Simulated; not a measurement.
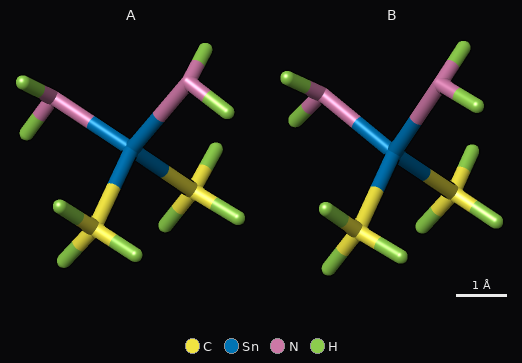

Two geometries of C₂H₁₀N₂Sn (coarse preliminary run), drawn at one scale. One is the start of a relaxation, the other its converged end. A stick model, seen at a tilt.

Theory: RKS PBE-D4/def2-SVP. Set-up: force threshold 0.03 eV/Å; at most 200 steps.

Which geometry has the lower energy?

Structure B is the relaxed one. The start comes from a force field. The atom that moves furthest after the best rigid fit is an H atom (0.37 Å). Largest moves by element: H 0.37 Å, N 0.20 Å, C 0.19 Å, Sn 0.08 Å. Among the contacts that change: H–N 0.925 → 1.029 Å, C–Sn 2.096 → 2.176 Å, C–H 1.185 → 1.107 Å, C–Sn 2.120 → 2.176 Å. Bond angles that change, for instance: N–Sn–N 108.9° → 100.8°, C–Sn–N 108.9° → 116.6°, C–Sn–N 112.1° → 105.2°. After 5 geometry steps the energy has fallen by 67.0 kJ/mol. Largest force component: 6.9 eV/Å at the start, 0.02 eV/Å at the end. Cost: 9 s on 4 threads of Arm Neoverse V2, on a shared host.
